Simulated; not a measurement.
# Single-point calculation of KW3

System: KW3 (P6₃/mmc, 8 atoms in the cell).
Method: DFT PBE, scalar-relativistic, plane waves, PAW, no spin polarisation.

The structure was made by swapping elements on the sites of another compound; it need not be a known phase. It belongs to a series of runs on one base structure; here: Ni3Sn (D0_19) type (P6_3/mmc, No. 194). Figures and captions count atoms from 1; the log counts them from 0 in places.

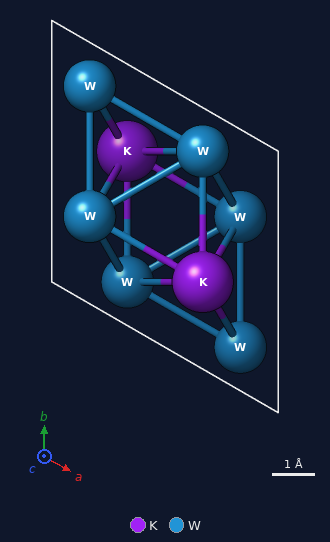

The structure (ball-and-stick view of the cell of the calculation, along the c axis).

### The input
```yaml
crystal:
  lattice:
    - [6.2756277254, 0.0, 0.0]
    - [-3.1378138627, 5.4348530349, 0.0]
    - [0.0, 0.0, 5.0371595307]
  atoms:
    - { symbol: K, position: [0.3333333333, 0.6666666667, 0.25] }
    - { symbol: K, position: [0.6666666667, 0.3333333333, 0.75] }
    - { symbol: W, position: [0.833, 0.666, 0.25] }
    - { symbol: W, position: [0.167, 0.833, 0.75] }
    - { symbol: W, position: [0.334, 0.167, 0.25] }
    - { symbol: W, position: [0.167, 0.334, 0.75] }
    - { symbol: W, position: [0.833, 0.167, 0.25] }
    - { symbol: W, position: [0.666, 0.833, 0.75] }
basis:
  ecutwfc: 420
kpoints:
  mp_grid: { grid: [3, 3, 4] }
hamiltonian:
  xc: pbe
scf:
  occupations: { method: gaussian, width: 0.1 }
  lower_state_search: "off"
output:
  forces: true
  stress: true
  eigenvalues: true
```

Hardware: 1 thread of Intel Xeon (Sapphire Rapids), 176 GiB of memory available, shared host.

Launched with:
```bash
dft run input.yaml --threads 1 --pin off --max-ram 2560MiB --backend cpu --events-out ev --progress --plain --runs-dir out
```

### What the program printed
```
Engine: dft, x86_64-unknown-linux-gnu
Pseudopotentials: kind: paw
Pseudopotential: K, paw, valence charge 9, recommended cutoff 420 eV (normal), K.paw
Pseudopotential: W, paw, valence charge 14, recommended cutoff 420 eV (normal), W.paw
Functional definition: PBE
  parameter kappa = 0.804
  parameter beta = 0.06672455060314922
  exchange = pbe_x(kappa = kappa, mu = beta*pi^2/3)
  correlation = pbe_c(beta = beta)
Crystal: 8 atoms, lattice volume = 171.803 Å³
Basis set: ecut = 420 eV, 3389 PW (Γ), exchange–correlation on 90×90×72 points (8 copies of the dense FFT grid, shifted against one another)
Bands: 62, of which v1, the nominal top of the filled ones, is band 51 counted from 1 (50 counted from 0)
Symmetry: 24 space group operations
Space group: P63/mmc (ITA 194), of the structure as read, at distance tolerance 5.6e-5 Å
k-points: 9 of 36
Non-local potential: K, projectors of the file, l = 0: 3, l = 1: 2, l = 2: 2
Non-local potential: W, projectors of the file, l = 0: 3, l = 1: 2, l = 2: 2, l = 3: 1
PAW form: soft (Blöchl's): semilocal exchange-correlation on the pseudo side does not see the compensation charge
PAW one-centre angular grid: K, 110 points (default); XC on 64 Gauss nodes
PAW one-centre angular grid: W, 590 points (default); XC on 64 Gauss nodes
Initial density: superposition of atomic densities (neutral atoms: chi_scale 0, normalization atom), corrected by the library's trained network
Initial wavefunctions: pseudopotential atomic-orbital guess
Functional: x = pbe(κ = 0.804, μ = 0.2195149727645171), c = pbe(β = 0.06672455060314922)
SCF iter   1: F=—  HF=-65365.875376 eV  |F-HF|=—  |Δ(HF+E_count)|=         —  Δρ=7.81e-3  dr2=1.10e-1  ethr=1.77e-3  ⟨swp⟩=5.0  Hψ=2063  notcnv=0
preconditioner: auto → Kerker (q_TF=auto, 2.501 Å⁻¹)  [metal: Δε(μ)=0.092 eV  Ē_g=5.550 eV  σ=0.100 eV  W_gap=0.46  n_scr=46 (ndim 8)  ℏωp=20.0 eV  f_vac=0.000  D(μ)=7.75/eV (n_scr^D=70)]
SCF iter   2: F=—  HF=-65365.858641 eV  |F-HF|=—  |Δ(HF+E_count)|=   1.67e-2  Δρ=4.31e-3  dr2=3.95e-2  ethr=1.08e-4  ⟨swp⟩=1.0  Hψ=648  notcnv=0
SCF iter   3: F=—  HF=-65365.850782 eV  |F-HF|=—  |Δ(HF+E_count)|=   7.86e-3  Δρ=5.52e-4  dr2=5.42e-4  ethr=3.87e-5  ⟨swp⟩=2.0  Hψ=701  notcnv=0
SCF iter   4: F=—  HF=-65365.850765 eV  |F-HF|=—  |Δ(HF+E_count)|=   1.75e-5  Δρ=1.30e-4  dr2=2.71e-5  ethr=5.31e-7  ⟨swp⟩=2.0  Hψ=722  notcnv=0
SCF iter   5: F=—  HF=-65365.850675 eV  |F-HF|=—  |Δ(HF+E_count)|=   8.99e-5  Δρ=3.41e-5  dr2=1.90e-6  ethr=2.66e-8  ⟨swp⟩=2.3  Hψ=846  notcnv=0
SCF iter   6: F=-65365.850675 eV  HF=-65365.850675 eV  |F-HF|=2.39e-8  |Δ(HF+E_count)|=   7.98e-8  Δρ=6.65e-6  dr2=8.63e-8  ethr=9.80e-11  ⟨swp⟩=7.2  Hψ=2515  notcnv=0
SCF 1 converged in 6 iterations: F = -65365.850675 eV  dr2 = 8.63e-8
  greatest PAW one-centre occupation: 1.000 electrons in one spin orbital (limit 2), on the W atom at site 7 (counted from 0), in its partial waves of l = 0
```

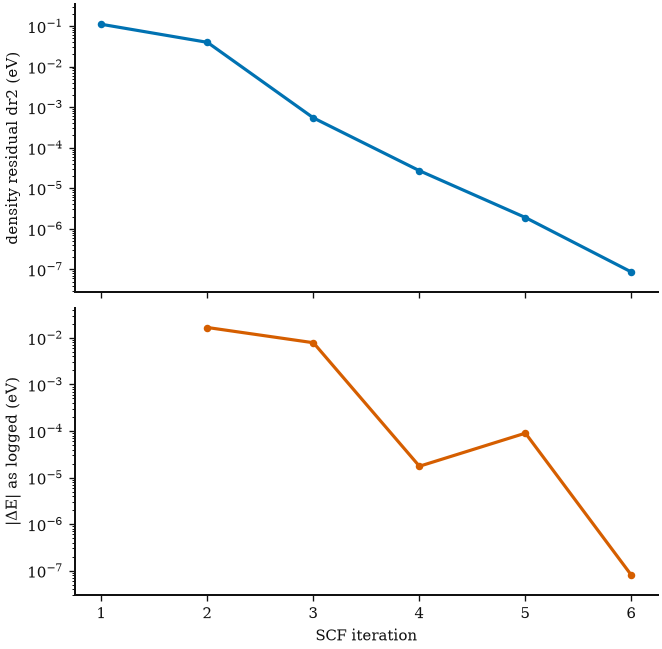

Convergence of the self-consistent field: density residual dr2 and size of the energy change against the SCF iteration. The residual falls at every step.

```
SCF converged after 6 iterations
Free energy (F): -65365.850675 eV
Harris-Foulkes:  -65365.850675 eV  (|F-HF|=2.39e-8)
Internal energy: -65365.809136 eV  (E = F + TS)
E sigma→0 (E₀):  -65365.829905 eV
Entropy (-TS):   -0.041539 eV (-5.192 meV/atom)
Fermi energy:    14.018901 eV
--- Per-component energies (eV) ---
  E_band       = -1192.552145
  E_kinetic    = 3163.540368
  E_local      = -5979.427588  (includes V_loc(G=0)·N_el)
  E_nonlocal   = 41.468033
  E_hartree    = 2060.038891
  E_xc         = -1847.640841
  E_vxc        = -1730.787574  (∫ρ·V_xc dr)
  E_paw        = -52938.580814  (= ΣΔE_a)
  E_vpaw       = -807.430024  (= ΣTr[D̂ρ^β])
  E_aug_tail   = -0.000359  (compensation charges beyond the density's cutoff)
  E_ewald      = -9865.206826
  E_smearing   = -0.041539  (= −TS)
  E_closure    = 0.000000  (closes the sum)
  Σ components = -65365.850675   (vs F -65365.850675, Δ=0.00e0)
--- Forces (eV/Å), atoms counted from 1 ---
  atom   1  K      0.00000000     0.00000000     0.00000000
  atom   2  K      0.00000000    -0.00000000     0.00000000
  atom   3  W     -0.00000000     2.33137301     0.00000000
  atom   4  W     -2.01902825     1.16568651     0.00000000
  atom   5  W     -2.01902825    -1.16568651     0.00000000
  atom   6  W      0.00000000    -2.33137301     0.00000000
  atom   7  W      2.01902825    -1.16568651     0.00000000
  atom   8  W      2.01902825     1.16568651     0.00000000
  max |Σ_I F_I| component: 8.88e-16 eV/Å
--- Stress (GPa, compression-positive) ---
      -13.003868       0.000000       0.000000
        0.000000     -13.003868       0.000000
        0.000000       0.000000     -20.004611
  P = ⅓ Tr σ = -15.3374 GPa (-153.374 kbar)
--- Band table (eV; the first three rows and the last of 9) ---
  k-point 0: bands = ["-60.2188", "-60.1995", "-60.1995", "-60.1974", "-60.1889", "-60.1889", "-24.5644", "-24.5007", "-24.4934", "-24.4555", "-24.4555", "-24.4345", "-24.4345", "-24.3895", "-24.3895", "-24.3553", "-24.2433", "-24.2389", "-24.2389", "-24.2377", "-24.2377", "-24.2298", "-24.2298", "-24.1912", "-15.3274", "-15.3123", "0.7896", "0.8585", "0.8585", "0.8816", "0.9492", "0.9492", "7.3340", "10.0669", "10.5996", "10.5996", "11.0636", "11.1216", "11.1216", "11.2364", "11.7822", "11.7822", "11.8371", "13.1860", "13.2296", "13.3404", "13.3404", "13.8220", "13.8220", "13.8554", "13.8554", "14.3151", "14.9224", "14.9224", "14.9295", "14.9295", "15.1707", "15.3509", "15.3509", "15.5316", "15.5316", "15.6038"]
  k-point 1: bands = ["-60.2156", "-60.2005", "-60.1979", "-60.1979", "-60.1905", "-60.1905", "-24.5598", "-24.5305", "-24.4914", "-24.4914", "-24.4605", "-24.4605", "-24.4297", "-24.3390", "-24.3263", "-24.3263", "-24.2599", "-24.2479", "-24.2479", "-24.2384", "-24.2384", "-24.2318", "-24.2208", "-24.2208", "-15.3235", "-15.3130", "0.7787", "0.8320", "0.8798", "0.8798", "0.9465", "0.9465", "7.8750", "9.7944", "10.3578", "10.3578", "11.1418", "11.1715", "11.1715", "11.2213", "12.2813", "12.2813", "12.3335", "12.3512", "12.3512", "12.4573", "13.5893", "14.1119", "14.1119", "14.3857", "14.4712", "14.5077", "14.5077", "14.6339", "14.6339", "14.8530", "14.8530", "15.5034", "15.7486", "15.7486", "16.0976", "16.1771"]
  k-point 2: bands = ["-60.2081", "-60.2081", "-60.1942", "-60.1942", "-60.1942", "-60.1942", "-24.5482", "-24.5482", "-24.4966", "-24.4966", "-24.4966", "-24.4966", "-24.3287", "-24.3287", "-24.2996", "-24.2996", "-24.2615", "-24.2615", "-24.2615", "-24.2615", "-24.2343", "-24.2343", "-24.2343", "-24.2343", "-15.3167", "-15.3167", "0.7765", "0.7765", "0.9224", "0.9224", "0.9224", "0.9224", "9.0270", "9.0270", "10.6154", "10.6154", "10.6154", "10.6154", "11.2869", "11.2869", "12.1106", "12.1106", "12.2775", "12.2775", "12.2775", "12.2775", "14.0978", "14.0978", "14.4047", "14.4047", "14.4047", "14.4047", "14.7292", "14.7292", "15.5212", "15.5212", "15.5212", "15.5212", "15.6749", "15.6749", "15.6749", "15.6750"]
  k-point 8: bands = ["-60.2015", "-60.2015", "-60.2008", "-60.2008", "-60.1942", "-60.1942", "-24.4773", "-24.4773", "-24.4670", "-24.4670", "-24.4474", "-24.4474", "-24.3696", "-24.3696", "-24.3511", "-24.3511", "-24.2945", "-24.2945", "-24.2832", "-24.2832", "-24.2404", "-24.2404", "-24.2358", "-24.2358", "-15.3116", "-15.3116", "0.7271", "0.7271", "0.8611", "0.8611", "0.9119", "0.9119", "10.1177", "10.1177", "10.7113", "10.7113", "11.5200", "11.5200", "12.0924", "12.0924", "12.1092", "12.1092", "12.5925", "12.5925", "12.7549", "12.7549", "13.1368", "13.1368", "13.4849", "13.4849", "13.6638", "13.6638", "13.7699", "13.7699", "14.1791", "14.1791", "14.5197", "14.5197", "15.3589", "15.3589", "15.5160", "15.5160"]
```

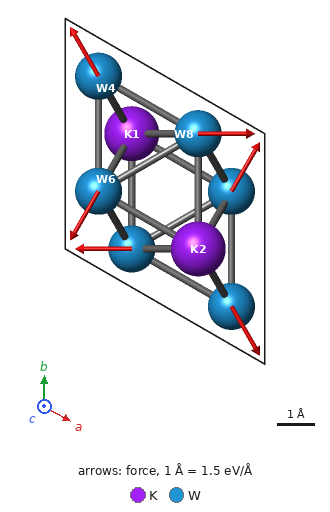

Forces on the atoms as red arrows (ball-and-stick view of the cell of the calculation, along the c axis; atoms are numbered from 1 in the order of the input). The largest act on all 6 W atoms (2.33 eV/Å). The geometry is not a stationary point of this energy.

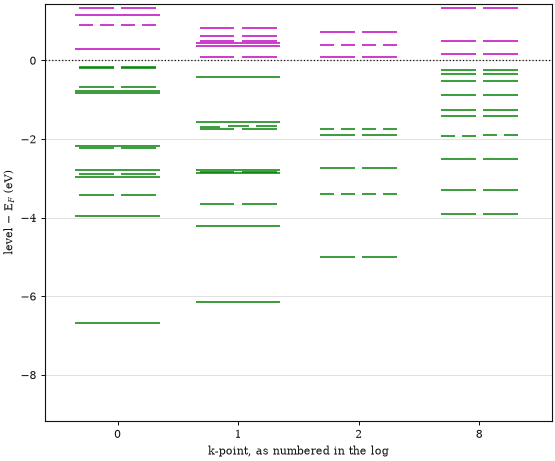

Kohn–Sham levels near the Fermi level (dotted) at the few k-points that the log prints; levels within 0.02 eV of each other stand side by side. The system is metallic on the full mesh.

### Results in brief

| quantity | value |
| --- | --- |
| outcome | converged |
| space group (tolerance 0.01 Å) | P6₃/mmc (194) |
| electrons treated | 102 |
| free energy | −65365.8507 eV |
| Fermi energy | 14.019 eV |
| gap on the k-point mesh | none (metallic) |
| pressure | −15.34 GPa |
| largest force (length of the vector) | 2.331 eV/Å |
| wall time | 4.3 s |
| peak memory | 0.47 GiB |

Spin–orbit coupling is left out, which matters for W. The cell is under a tension of 15.3 GPa at this level, so it is not at its equilibrium volume.
